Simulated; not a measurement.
## Molecular dynamics of AlNH₆O (part 1 of 3)

- system: AlNH₆O
- method: RKS PBE0-D4/def2-SVP

It belongs to a series of runs on one base structure; here: dynamics from the highest image of the converged band.

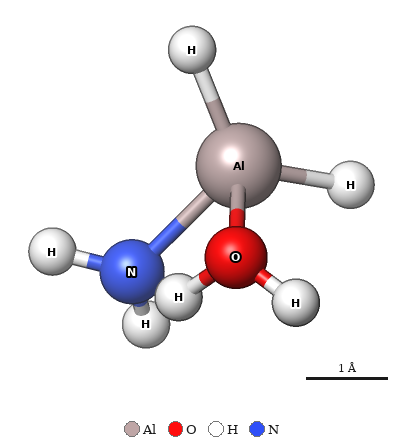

**Figure 1.** The starting structure (ball-and-stick view, seen at a tilt). Sticks mark near contacts. Bond lengths as drawn: Al–H 1.59 to 1.60 Å, Al–N 1.91 Å, Al–O 1.94 Å, H–N 1.02 Å and H–O 0.96 to 1.12 Å.

## Input
```yaml
crystal:
  periodic: [false, false, false]
  atoms:
    - { symbol: Al, position_ang: [0.086161, 0.339553, 0.041407] }
    - { symbol: O, position_ang: [-0.183654, -0.014381, 1.92819] }
    - { symbol: H, position_ang: [-1.010633, -0.356668, 2.284873] }
    - { symbol: H, position_ang: [1.498109, -0.221995, -0.422753] }
    - { symbol: H, position_ang: [-1.281479, 0.035237, -0.723818] }
    - { symbol: "N", position_ang: [0.130212, 2.087073, 0.819412] }
    - { symbol: H, position_ang: [1.007125, 2.600878, 0.883336] }
    - { symbol: H, position_ang: [-0.602188, 2.757396, 0.593437] }
    - { symbol: H, position_ang: [-0.146253, 1.09841, 1.865216] }
basis:
  gaussian: { orbitals: def2-SVP }
hamiltonian:
  xc: pbe0
  dispersion: d4
md:
  timestep: 0.5
  n_steps: 200
  ensemble: nve
  temperature: 100.0
  initial_velocities: maxwell_boltzmann
  seed: 8649
```

Run as:
```bash
dft run input.yaml --threads 2 --pin off --max-ram 3072MiB --backend cpu --events-out ev --progress --plain --runs-dir out
```

## What the program printed
```
Engine: dft, x86_64-unknown-linux-gnu
Functional definition: PBE0
  parameter a = 0.25
  parameter kappa = 0.804
  parameter beta = 0.06672455060314922
  exchange = (1 - a)*pbe_x(kappa = kappa, mu = beta*pi^2/3) + a*exact_x
  correlation = pbe_c(beta = beta)
799 factors; integrals over basis functions are off by at most 3.5e-4 eV
mean field evaluation 1: about -10214.1503 eV, gradient 6.0e1 eV
mean field evaluation 2: about -10207.2965 eV, gradient 8.1e1 eV
mean field evaluation 4: about -10220.9389 eV, gradient 1.3e0 eV
mean field evaluation 8: about -10220.9546 eV, gradient 1.2e-2 eV
mean field -10220.95464955 eV, -375.6131553590 hartree, gradient 1.3e-5 eV, S^2 0.000000; 0 other end points of the search recorded, 0 dependent functions left out
the calculation of the forces begins
reference -10220.95467765 eV, -375.6131563916 hartree; 17, 17 occupied and 59, 59 virtual orbitals, 799 factors
md step     0: t =     0.00 fs  T =   100.0 K  F+E_penalty+E_count = -10221.05788304 eV  E_kin = 0.090482 eV  conserved = -10220.96740104 eV  (23 SCF iters)
these checks for a lower state are left out or cut short: starts, cluster_reference, orbital_swaps, neighbouring_geometries, increment
799 factors; integrals over basis functions are off by at most 3.5e-4 eV
mean field evaluation 16: about -10220.9526 eV, gradient 6.0e-1 eV
mean field -10220.95353824 eV, -375.6131145191 hartree, gradient 9.5e-6 eV, S^2 0.000000; 0 other end points of the search recorded, 0 dependent functions left out
the calculation of the forces begins
reference -10220.95356630 eV, -375.6131155505 hartree; 17, 17 occupied and 59, 59 virtual orbitals, 799 factors
md step     1: t =     0.50 fs  T =    98.8 K  F+E_penalty+E_count = -10221.05676672 eV  E_kin = 0.089386 eV  conserved = -10220.96738088 eV  (22 SCF iters)
[... from here on the SCF iterations and repeated set-up lines of each step are left out, up to the last step ...]
md step     2: t =     1.00 fs  T =    95.4 K  F+E_penalty+E_count = -10221.05367516 eV  E_kin = 0.086336 eV  conserved = -10220.96733910 eV  (23 SCF iters)
md step     3: t =     1.50 fs  T =    90.6 K  F+E_penalty+E_count = -10221.04923981 eV  E_kin = 0.081950 eV  conserved = -10220.96728995 eV  (23 SCF iters)
md step     4: t =     2.00 fs  T =    85.1 K  F+E_penalty+E_count = -10221.04420908 eV  E_kin = 0.076958 eV  conserved = -10220.96725060 eV  (22 SCF iters)
md step     5: t =     2.50 fs  T =    79.5 K  F+E_penalty+E_count = -10221.03918429 eV  E_kin = 0.071951 eV  conserved = -10220.96723293 eV  (22 SCF iters)
md step     6: t =     3.00 fs  T =    74.3 K  F+E_penalty+E_count = -10221.03443603 eV  E_kin = 0.067198 eV  conserved = -10220.96723802 eV  (22 SCF iters)
md step     7: t =     3.50 fs  T =    69.2 K  F+E_penalty+E_count = -10221.02988631 eV  E_kin = 0.062630 eV  conserved = -10220.96725623 eV  (22 SCF iters)
md step     8: t =     4.00 fs  T =    64.1 K  F+E_penalty+E_count = -10221.02525552 eV  E_kin = 0.057983 eV  conserved = -10220.96727273 eV  (21 SCF iters)
md step     9: t =     4.50 fs  T =    58.6 K  F+E_penalty+E_count = -10221.02028807 eV  E_kin = 0.053012 eV  conserved = -10220.96727571 eV  (21 SCF iters)
md step    10: t =     5.00 fs  T =    52.7 K  F+E_penalty+E_count = -10221.01493644 eV  E_kin = 0.047675 eV  conserved = -10220.96726143 eV  (22 SCF iters)
md step    11: t =     5.50 fs  T =    46.6 K  F+E_penalty+E_count = -10221.00942069 eV  E_kin = 0.042186 eV  conserved = -10220.96723510 eV  (21 SCF iters)
md step    12: t =     6.00 fs  T =    40.8 K  F+E_penalty+E_count = -10221.00414972 eV  E_kin = 0.036942 eV  conserved = -10220.96720742 eV  (21 SCF iters)
md step    13: t =     6.50 fs  T =    35.8 K  F+E_penalty+E_count = -10220.99955508 eV  E_kin = 0.032366 eV  conserved = -10220.96718921 eV  (21 SCF iters)
md step    14: t =     7.00 fs  T =    31.8 K  F+E_penalty+E_count = -10220.99591925 eV  E_kin = 0.028732 eV  conserved = -10220.96718764 eV  (21 SCF iters)
md step    15: t =     7.50 fs  T =    28.8 K  F+E_penalty+E_count = -10220.99326867 eV  E_kin = 0.026066 eV  conserved = -10220.96720233 eV  (21 SCF iters)
md step    16: t =     8.00 fs  T =    26.7 K  F+E_penalty+E_count = -10220.99137630 eV  E_kin = 0.024150 eV  conserved = -10220.96722650 eV  (21 SCF iters)
md step    17: t =     8.50 fs  T =    25.0 K  F+E_penalty+E_count = -10220.98986858 eV  E_kin = 0.022619 eV  conserved = -10220.96724915 eV  (21 SCF iters)
md step    18: t =     9.00 fs  T =    23.4 K  F+E_penalty+E_count = -10220.98839828 eV  E_kin = 0.021139 eV  conserved = -10220.96725918 eV  (22 SCF iters)
md step    19: t =     9.50 fs  T =    21.6 K  F+E_penalty+E_count = -10220.98681791 eV  E_kin = 0.019568 eV  conserved = -10220.96725021 eV  (22 SCF iters)
md step    20: t =    10.00 fs  T =    20.0 K  F+E_penalty+E_count = -10220.98528043 eV  E_kin = 0.018057 eV  conserved = -10220.96722313 eV  (22 SCF iters)
md step    21: t =    10.50 fs  T =    18.8 K  F+E_penalty+E_count = -10220.98421706 eV  E_kin = 0.017029 eV  conserved = -10220.96718797 eV  (24 SCF iters)
md step    22: t =    11.00 fs  T =    18.8 K  F+E_penalty+E_count = -10220.98418180 eV  E_kin = 0.017022 eV  conserved = -10220.96715959 eV  (22 SCF iters)
md step    23: t =    11.50 fs  T =    20.4 K  F+E_penalty+E_count = -10220.98562247 eV  E_kin = 0.018472 eV  conserved = -10220.96715089 eV  (22 SCF iters)
md step    24: t =    12.00 fs  T =    23.8 K  F+E_penalty+E_count = -10220.98868266 eV  E_kin = 0.021516 eV  conserved = -10220.96716634 eV  (22 SCF iters)
md step    25: t =    12.50 fs  T =    28.7 K  F+E_penalty+E_count = -10220.99313393 eV  E_kin = 0.025934 eV  conserved = -10220.96719970 eV  (23 SCF iters)
md step    26: t =    13.00 fs  T =    34.5 K  F+E_penalty+E_count = -10220.99847198 eV  E_kin = 0.031234 eV  conserved = -10220.96723773 eV  (22 SCF iters)
md step    27: t =    13.50 fs  T =    40.7 K  F+E_penalty+E_count = -10221.00412019 eV  E_kin = 0.036853 eV  conserved = -10220.96726740 eV  (25 SCF iters)
md step    28: t =    14.00 fs  T =    46.8 K  F+E_penalty+E_count = -10221.00963094 eV  E_kin = 0.042349 eV  conserved = -10220.96728218 eV  (24 SCF iters)
md step    29: t =    14.50 fs  T =    52.5 K  F+E_penalty+E_count = -10221.01478882 eV  E_kin = 0.047505 eV  conserved = -10220.96728390 eV  (24 SCF iters)
md step    30: t =    15.00 fs  T =    57.8 K  F+E_penalty+E_count = -10221.01958482 eV  E_kin = 0.052305 eV  conserved = -10220.96728015 eV  (24 SCF iters)
md step    31: t =    15.50 fs  T =    62.8 K  F+E_penalty+E_count = -10221.02409836 eV  E_kin = 0.056819 eV  conserved = -10220.96727981 eV  (24 SCF iters)
md step    32: t =    16.00 fs  T =    67.5 K  F+E_penalty+E_count = -10221.02835789 eV  E_kin = 0.061069 eV  conserved = -10220.96728868 eV  (23 SCF iters)
md step    33: t =    16.50 fs  T =    71.8 K  F+E_penalty+E_count = -10221.03224623 eV  E_kin = 0.064939 eV  conserved = -10220.96730759 eV  (24 SCF iters)
md step    34: t =    17.00 fs  T =    75.3 K  F+E_penalty+E_count = -10221.03548442 eV  E_kin = 0.068152 eV  conserved = -10220.96733235 eV  (25 SCF iters)
md step    35: t =    17.50 fs  T =    77.7 K  F+E_penalty+E_count = -10221.03769559 eV  E_kin = 0.070340 eV  conserved = -10220.96735547 eV  (25 SCF iters)
md step    36: t =    18.00 fs  T =    78.6 K  F+E_penalty+E_count = -10221.03852317 eV  E_kin = 0.071155 eV  conserved = -10220.96736859 eV  (25 SCF iters)
md step    37: t =    18.50 fs  T =    77.8 K  F+E_penalty+E_count = -10221.03776328 eV  E_kin = 0.070398 eV  conserved = -10220.96736550 eV  (25 SCF iters)
md step    38: t =    19.00 fs  T =    75.3 K  F+E_penalty+E_count = -10221.03546325 eV  E_kin = 0.068118 eV  conserved = -10220.96734492 eV  (22 SCF iters)
md step    39: t =    19.50 fs  T =    71.4 K  F+E_penalty+E_count = -10221.03194180 eV  E_kin = 0.064630 eV  conserved = -10220.96731197 eV  (22 SCF iters)
md step    40: t =    20.00 fs  T =    66.8 K  F+E_penalty+E_count = -10221.02770953 eV  E_kin = 0.060433 eV  conserved = -10220.96727689 eV  (22 SCF iters)
md step    41: t =    20.50 fs  T =    62.0 K  F+E_penalty+E_count = -10221.02331102 eV  E_kin = 0.056060 eV  conserved = -10220.96725067 eV  (21 SCF iters)
md step    42: t =    21.00 fs  T =    57.4 K  F+E_penalty+E_count = -10221.01915622 eV  E_kin = 0.051916 eV  conserved = -10220.96723973 eV  (25 SCF iters)
md step    43: t =    21.50 fs  T =    53.2 K  F+E_penalty+E_count = -10221.01542366 eV  E_kin = 0.048182 eV  conserved = -10220.96724209 eV  (21 SCF iters)
md step    44: t =    22.00 fs  T =    49.6 K  F+E_penalty+E_count = -10221.01208661 eV  E_kin = 0.044837 eV  conserved = -10220.96724953 eV  (22 SCF iters)
md step    45: t =    22.50 fs  T =    46.2 K  F+E_penalty+E_count = -10221.00903839 eV  E_kin = 0.041786 eV  conserved = -10220.96725237 eV  (22 SCF iters)
md step    46: t =    23.00 fs  T =    43.1 K  F+E_penalty+E_count = -10221.00624058 eV  E_kin = 0.038996 eV  conserved = -10220.96724485 eV  (22 SCF iters)
md step    47: t =    23.50 fs  T =    40.4 K  F+E_penalty+E_count = -10221.00381028 eV  E_kin = 0.036582 eV  conserved = -10220.96722825 eV  (22 SCF iters)
md step    48: t =    24.00 fs  T =    38.5 K  F+E_penalty+E_count = -10221.00200452 eV  E_kin = 0.034795 eV  conserved = -10220.96720905 eV  (21 SCF iters)
md step    49: t =    24.50 fs  T =    37.5 K  F+E_penalty+E_count = -10221.00112065 eV  E_kin = 0.033925 eV  conserved = -10220.96719573 eV  (21 SCF iters)
md step    50: t =    25.00 fs  T =    37.8 K  F+E_penalty+E_count = -10221.00136459 eV  E_kin = 0.034169 eV  conserved = -10220.96719515 eV  (21 SCF iters)
md step    51: t =    25.50 fs  T =    39.3 K  F+E_penalty+E_count = -10221.00274390 eV  E_kin = 0.035534 eV  conserved = -10220.96720983 eV  (21 SCF iters)
md step    52: t =    26.00 fs  T =    41.8 K  F+E_penalty+E_count = -10221.00502619 eV  E_kin = 0.037789 eV  conserved = -10220.96723737 eV  (21 SCF iters)
md step    53: t =    26.50 fs  T =    44.8 K  F+E_penalty+E_count = -10221.00777799 eV  E_kin = 0.040507 eV  conserved = -10220.96727060 eV  (21 SCF iters)
md step    54: t =    27.00 fs  T =    47.7 K  F+E_penalty+E_count = -10221.01047799 eV  E_kin = 0.043178 eV  conserved = -10220.96729951 eV  (22 SCF iters)
md step    55: t =    27.50 fs  T =    50.1 K  F+E_penalty+E_count = -10221.01267522 eV  E_kin = 0.045361 eV  conserved = -10220.96731425 eV  (22 SCF iters)
md step    56: t =    28.00 fs  T =    51.8 K  F+E_penalty+E_count = -10221.01414283 eV  E_kin = 0.046834 eV  conserved = -10220.96730882 eV  (22 SCF iters)
md step    57: t =    28.50 fs  T =    52.7 K  F+E_penalty+E_count = -10221.01496753 eV  E_kin = 0.047683 eV  conserved = -10220.96728473 eV  (21 SCF iters)
md step    58: t =    29.00 fs  T =    53.4 K  F+E_penalty+E_count = -10221.01552465 eV  E_kin = 0.048273 eV  conserved = -10220.96725128 eV  (21 SCF iters)
md step    59: t =    29.50 fs  T =    54.3 K  F+E_penalty+E_count = -10221.01633274 eV  E_kin = 0.049110 eV  conserved = -10220.96722228 eV  (22 SCF iters)
md step    60: t =    30.00 fs  T =    56.0 K  F+E_penalty+E_count = -10221.01783994 eV  E_kin = 0.050630 eV  conserved = -10220.96720998 eV  (22 SCF iters)
md step    61: t =    30.50 fs  T =    58.6 K  F+E_penalty+E_count = -10221.02023745 eV  E_kin = 0.053019 eV  conserved = -10220.96721882 eV  (22 SCF iters)
md step    62: t =    31.00 fs  T =    62.1 K  F+E_penalty+E_count = -10221.02338952 eV  E_kin = 0.056146 eV  conserved = -10220.96724394 eV  (21 SCF iters)
md step    63: t =    31.50 fs  T =    65.9 K  F+E_penalty+E_count = -10221.02690649 eV  E_kin = 0.059632 eV  conserved = -10220.96727433 eV  (21 SCF iters)
md step    64: t =    32.00 fs  T =    69.6 K  F+E_penalty+E_count = -10221.03031372 eV  E_kin = 0.063015 eV  conserved = -10220.96729858 eV  (22 SCF iters)
md step    65: t =    32.50 fs  T =    72.9 K  F+E_penalty+E_count = -10221.03322825 eV  E_kin = 0.065918 eV  conserved = -10220.96730982 eV  (22 SCF iters)
md step    66: t =    33.00 fs  T =    75.3 K  F+E_penalty+E_count = -10221.03546843 eV  E_kin = 0.068161 eV  conserved = -10220.96730738 eV  (24 SCF iters)
md step    67: t =    33.50 fs  T =    77.1 K  F+E_penalty+E_count = -10221.03706713 eV  E_kin = 0.069771 eV  conserved = -10220.96729570 eV  (22 SCF iters)
md step    68: t =    34.00 fs  T =    78.4 K  F+E_penalty+E_count = -10221.03820356 eV  E_kin = 0.070921 eV  conserved = -10220.96728218 eV  (22 SCF iters)
md step    69: t =    34.50 fs  T =    79.4 K  F+E_penalty+E_count = -10221.03909081 eV  E_kin = 0.071817 eV  conserved = -10220.96727364 eV  (22 SCF iters)
md step    70: t =    35.00 fs  T =    80.2 K  F+E_penalty+E_count = -10221.03986600 eV  E_kin = 0.072591 eV  conserved = -10220.96727457 eV  (22 SCF iters)
md step    71: t =    35.50 fs  T =    80.9 K  F+E_penalty+E_count = -10221.04051987 eV  E_kin = 0.073235 eV  conserved = -10220.96728510 eV  (21 SCF iters)
md step    72: t =    36.00 fs  T =    81.3 K  F+E_penalty+E_count = -10221.04089399 eV  E_kin = 0.073593 eV  conserved = -10220.96730076 eV  (22 SCF iters)
md step    73: t =    36.50 fs  T =    81.2 K  F+E_penalty+E_count = -10221.04075138 eV  E_kin = 0.073438 eV  conserved = -10220.96731366 eV  (21 SCF iters)
md step    74: t =    37.00 fs  T =    80.2 K  F+E_penalty+E_count = -10221.03989895 eV  E_kin = 0.072583 eV  conserved = -10220.96731570 eV  (22 SCF iters)
md step    75: t =    37.50 fs  T =    78.5 K  F+E_penalty+E_count = -10221.03831211 eV  E_kin = 0.071010 eV  conserved = -10220.96730257 eV  (21 SCF iters)
md step    76: t =    38.00 fs  T =    76.2 K  F+E_penalty+E_count = -10221.03619898 eV  E_kin = 0.068922 eV  conserved = -10220.96727686 eV  (22 SCF iters)
md step    77: t =    38.50 fs  T =    73.7 K  F+E_penalty+E_count = -10221.03395961 eV  E_kin = 0.066712 eV  conserved = -10220.96724776 eV  (22 SCF iters)
md step    78: t =    39.00 fs  T =    71.6 K  F+E_penalty+E_count = -10221.03204447 eV  E_kin = 0.064817 eV  conserved = -10220.96722715 eV  (22 SCF iters)
md step    79: t =    39.50 fs  T =    70.2 K  F+E_penalty+E_count = -10221.03077329 eV  E_kin = 0.063550 eV  conserved = -10220.96722362 eV  (22 SCF iters)
md step    80: t =    40.00 fs  T =    69.6 K  F+E_penalty+E_count = -10221.03020466 eV  E_kin = 0.062967 eV  conserved = -10220.96723812 eV  (21 SCF iters)
md step    81: t =    40.50 fs  T =    69.5 K  F+E_penalty+E_count = -10221.03012278 eV  E_kin = 0.062859 eV  conserved = -10220.96726356 eV  (22 SCF iters)
md step    82: t =    41.00 fs  T =    69.5 K  F+E_penalty+E_count = -10221.03014736 eV  E_kin = 0.062859 eV  conserved = -10220.96728849 eV  (22 SCF iters)
md step    83: t =    41.50 fs  T =    69.2 K  F+E_penalty+E_count = -10221.02991249 eV  E_kin = 0.062611 eV  conserved = -10220.96730165 eV  (22 SCF iters)
md step    84: t =    42.00 fs  T =    68.5 K  F+E_penalty+E_count = -10221.02923848 eV  E_kin = 0.061942 eV  conserved = -10220.96729674 eV  (22 SCF iters)
md step    85: t =    42.50 fs  T =    67.4 K  F+E_penalty+E_count = -10221.02823062 eV  E_kin = 0.060957 eV  conserved = -10220.96727396 eV  (22 SCF iters)
md step    86: t =    43.00 fs  T =    66.3 K  F+E_penalty+E_count = -10221.02727372 eV  E_kin = 0.060034 eV  conserved = -10220.96723967 eV  (22 SCF iters)
md step    87: t =    43.50 fs  T =    66.0 K  F+E_penalty+E_count = -10221.02692380 eV  E_kin = 0.059718 eV  conserved = -10220.96720567 eV  (20 SCF iters)
md step    88: t =    44.00 fs  T =    66.9 K  F+E_penalty+E_count = -10221.02772226 eV  E_kin = 0.060537 eV  conserved = -10220.96718510 eV  (22 SCF iters)
md step    89: t =    44.50 fs  T =    69.4 K  F+E_penalty+E_count = -10221.02998937 eV  E_kin = 0.062801 eV  conserved = -10220.96718816 eV  (25 SCF iters)
```

Cost: the PBE0-D4/def2-SVP dynamics run behind this (9 atoms in its input) took 3 min of wall time on 2 threads of Intel Xeon Platinum 8488C (Sapphire Rapids), with a peak memory of 0.16 GiB. The host was shared, so the time is rough. The program was a development build.
